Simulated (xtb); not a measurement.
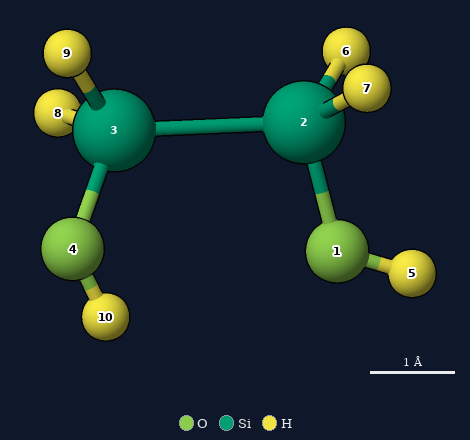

*The input geometry (ball-and-stick view, seen at a tilt; atoms are numbered from 1 in the order of the input).*

Bond lengths as drawn: H–O 0.95 Å, H–Si 1.46 to 1.47 Å, O–Si 1.63 to 1.64 Å and Si–Si 2.29 Å.

Run report: Si$_{2}$H$_{6}$O$_{2}$, frequency calculation (part 1 of 2)

The run: frequency calculation of Si$_{2}$H$_{6}$O$_{2}$, SMILES O[SiH2][SiH2]O. Method and program: GFN2-xTB (xtb 6.7.1 later snapshot).

The geometry was optimised with GFN2-xTB.

### Input (input.xyz)
```
10
start
O     -1.393042     0.101674    -1.151497
Si    -0.959892     0.492836     0.380184
Si     1.135618    -0.422757     0.558351
O      1.938964    -0.381589    -0.858919
H     -2.244870     0.336343    -1.510962
H     -1.966240    -0.056905     1.300278
H     -1.079647     1.952412     0.522430
H      1.106265    -1.817598     1.028681
H      2.048707     0.333977     1.411839
H      1.497338    -0.589694    -1.677484
```

### File input.inp
```
$chrg 0
$spin 0
$end
```

Hardware: 1 thread of Arm Neoverse V2, 24 GiB of memory available, shared host.

Command:
```bash
xtb input.xyz -I input.inp --hess --raman --ptb | tee xtb.out
```

### Log
```
* xtb version 6.7.1
   ID    Z sym.   atoms
    1    8 O      1, 4
    2   14 Si     2, 3
    3    1 H      5-10

           -------------------------------------------------
          |                Calculation Setup                |
           -------------------------------------------------

          program call               : xtb input.xyz -I input.inp --hess --raman --ptb
          coordinate file            : input.xyz
          omp threads                :                     1

           -------------------------------------------------
          |                 G F N 2 - x T B                 |
           -------------------------------------------------

      * Hamiltonian:
        H0-scaling (s, p, d)           1.850000    2.230000    2.230000
        zeta-weighting                 0.500000
      * Dispersion:
        s8                             2.700000
        a1                             0.520000
        a2                             5.000000
        s9                             5.000000
      * Repulsion:
        kExp                           1.500000    1.000000
        rExp                           1.000000
      * Coulomb:
        alpha                          2.000000
        third order                    shell-resolved
        anisotropic                    true
        a3                             3.000000
        a5                             4.000000
        cn-shift                       1.200000
        cn-exp                         4.000000
        max-rad                        5.000000

          ...................................................
          :                      SETUP                      :
          :.................................................:
          :  # basis functions                  34          :
          :  # atomic orbitals                  32          :
          :  # shells                           16          :
          :  # electrons                        26          :
          :  max. iterations                   250          :
          :  Hamiltonian                  GFN2-xTB          :
          :  restarted?                      false          :
          :  GBSA solvation                  false          :
          :  PC potential                    false          :
          :  electronic temp.          300.0000000     K    :
          :  accuracy                    1.0000000          :
          :  -> integral cutoff          0.2500000E+02      :
          :  -> integral neglect         0.1000000E-07      :
          :  -> SCF convergence          0.1000000E-05 Eh   :
          :  -> wf. convergence          0.1000000E-03 e    :
          :  Broyden damping             0.4000000          :
          :  net charge                          0          :
          :  unpaired electrons                  0          :
          ...................................................

 iter      E             dE          RMSdq      gap      omega  full diag
   1    -14.7871263 -0.147871E+02  0.651E+00    4.86       0.0  T
   2    -14.8392240 -0.520978E-01  0.362E+00    4.53       1.0  T
   3    -14.8423337 -0.310964E-02  0.219E+00    4.59       1.0  T
   4    -14.8429439 -0.610245E-03  0.108E+00    4.62       1.0  T
   5    -14.8426994  0.244516E-03  0.418E-01    4.65       1.0  T
   6    -14.8431402 -0.440810E-03  0.103E-01    4.64       1.0  T
   7    -14.8431403 -0.126748E-06  0.394E-02    4.64       1.0  T
   8    -14.8431423 -0.196895E-05  0.186E-02    4.64       1.7  T
   9    -14.8431431 -0.787086E-06  0.470E-03    4.64       6.7  T
  10    -14.8431431 -0.593737E-08  0.241E-03    4.64      13.1  T
  11    -14.8431431 -0.145078E-07  0.678E-04    4.64      46.6  T
  12    -14.8431431 -0.643439E-09  0.128E-04    4.64     246.9  T

   *** convergence criteria satisfied after 12 iterations ***

         #    Occupation            Energy/Eh            Energy/eV
      -------------------------------------------------------------
         1        2.0000           -0.7803190             -21.2336
       ...           ...                  ...                  ...
         7        2.0000           -0.4807113             -13.0808
         8        2.0000           -0.4741514             -12.9023
         9        2.0000           -0.4715752             -12.8322
        10        2.0000           -0.4640364             -12.6271
        11        2.0000           -0.4124170             -11.2224
        12        2.0000           -0.4072379             -11.0815
        13        2.0000           -0.3570644              -9.7162 (HOMO)
        14                         -0.1866291              -5.0784 (LUMO)
        15                         -0.1813335              -4.9343
        16                         -0.1517826              -4.1302
        17                         -0.1332744              -3.6266
        18                         -0.1160944              -3.1591
       ...                                ...                  ...
        32                          0.9207245              25.0542
      -------------------------------------------------------------
                  HL-Gap            0.1704352 Eh            4.6378 eV
             Fermi-level           -0.2718467 Eh           -7.3973 eV

 SCC (total)                   0 d,  0 h,  0 min,  0.005 sec
 SCC setup                      ...        0 min,  0.000 sec (  1.688%)
 Dispersion                     ...        0 min,  0.000 sec (  0.755%)
 classical contributions        ...        0 min,  0.000 sec (  0.136%)
 integral evaluation            ...        0 min,  0.001 sec ( 13.689%)
 iterations                     ...        0 min,  0.003 sec ( 59.353%)
 molecular gradient             ...        0 min,  0.001 sec ( 22.973%)
 printout                       ...        0 min,  0.000 sec (  1.168%)

         :::::::::::::::::::::::::::::::::::::::::::::::::::::
         ::                     SUMMARY                     ::
         :::::::::::::::::::::::::::::::::::::::::::::::::::::
         :: total energy             -14.739042037893 Eh    ::
         :: gradient norm              0.000026635634 Eh/a0 ::
         :: HOMO-LUMO gap              4.637778931215 eV    ::
         ::.................................................::
         :: SCC energy               -14.843135826574 Eh    ::
         :: -> isotropic ES            0.065994113714 Eh    ::
         :: -> anisotropic ES          0.002937692218 Eh    ::
         :: -> anisotropic XC          0.001518205542 Eh    ::
         :: -> dispersion             -0.005779425617 Eh    ::
         :: repulsion energy           0.104093788681 Eh    ::
         :: add. restraining           0.000000000000 Eh    ::
         :: total charge              -0.000000000000 e     ::
         :::::::::::::::::::::::::::::::::::::::::::::::::::::

           -------------------------------------------------
          |                Numerical Hessian                |
           -------------------------------------------------
step length          :   0.00500
SCC accuracy         :   0.30000
Hessian scale factor :   1.00000
frozen atoms in %    :   0.00000    0
RMS gradient         :   0.00003
estimated CPU  time      0.00 min
Hessian matrix computed using GFN2-xTB.

           -------------------------------------------------
          |                      P T B                      |
           -------------------------------------------------

                              @@@ @

Calculating vibrational intensities using PTB ...
estimated CPU  time      0.02 min
... done.

writing file <hessian>, containing the non-mass-weighted Hessian matrix in atomic units (Eₕ/Bohr²).

 projected vibrational frequencies (cm⁻¹)
eigval :       -0.00    -0.00    -0.00    -0.00     0.00     0.00
eigval :       27.24   113.21   217.94   259.43   318.80   405.23
eigval :      459.30   484.82   609.03   622.28   701.06   728.01
eigval :      800.89   811.87   824.55   850.55   864.73   893.12
eigval :     2153.63  2171.86  2200.67  2269.82  3648.03  3674.15
           -------------------------------------------------
          |                Property Printout                |
           -------------------------------------------------

    * Orbital Energies and Occupations

         #    Occupation            Energy/Eh            Energy/eV
      -------------------------------------------------------------
         1        2.0000           -0.7803189             -21.2336
         2        2.0000           -0.7186490             -19.5554
         3        2.0000           -0.6527740             -17.7629
         4        2.0000           -0.6242261             -16.9861
         5        2.0000           -0.5516367             -15.0108
         6        2.0000           -0.5359651             -14.5844
         7        2.0000           -0.4807107             -13.0808
         8        2.0000           -0.4741506             -12.9023
         9        2.0000           -0.4715745             -12.8322
        10        2.0000           -0.4640359             -12.6271
        11        2.0000           -0.4124171             -11.2224
        12        2.0000           -0.4072379             -11.0815
        13        2.0000           -0.3570643              -9.7162 (HOMO)
        14                         -0.1866291              -5.0784 (LUMO)
        15                         -0.1813335              -4.9343
        16                         -0.1517827              -4.1302
        17                         -0.1332742              -3.6266
        18                         -0.1160945              -3.1591
        19                         -0.0857520              -2.3334
        20                         -0.0123690              -0.3366
        21                         -0.0072211              -0.1965
        22                          0.0294488               0.8013
        23                          0.0623092               1.6955
        24                          0.1449345               3.9439
       ...                                ...                  ...
        32                          0.9207244              25.0542
      -------------------------------------------------------------
                  HL-Gap            0.1704353 Eh            4.6378 eV
             Fermi-level           -0.2718467 Eh           -7.3973 eV

     #   Z          covCN         q      C6AA      α(0)
     1   8          1.575    -0.505    23.056     6.479
     2  14          3.552     0.435   100.628    19.319
     3  14          3.556     0.440   100.412    19.294
     4   8          1.576    -0.481    22.527     6.405
     5   1          0.808     0.290     0.752     1.362
     6   1          0.916    -0.131     6.790     4.076
     7   1          0.916    -0.119     6.261     3.914
     8   1          0.916    -0.112     6.006     3.833
     9   1          0.919    -0.116     6.169     3.885
    10   1          0.809     0.300     0.722     1.334

 Mol. C6AA /au·bohr⁶  :       1670.136085
 Mol. C8AA /au·bohr⁸  :      62831.679058
 Mol. α(0) /au        :         69.899796

Wiberg/Mayer (AO) data.
largest (>0.10) Wiberg bond orders for each atom

 ---------------------------------------------------------------------------
     #   Z sym  total        # sym  WBO       # sym  WBO       # sym  WBO
```

Cost: the xtb run behind this (10 atoms in its input) took 1.7 s of wall time on one thread of Arm Neoverse V2. The machine was shared, so the time is rough.
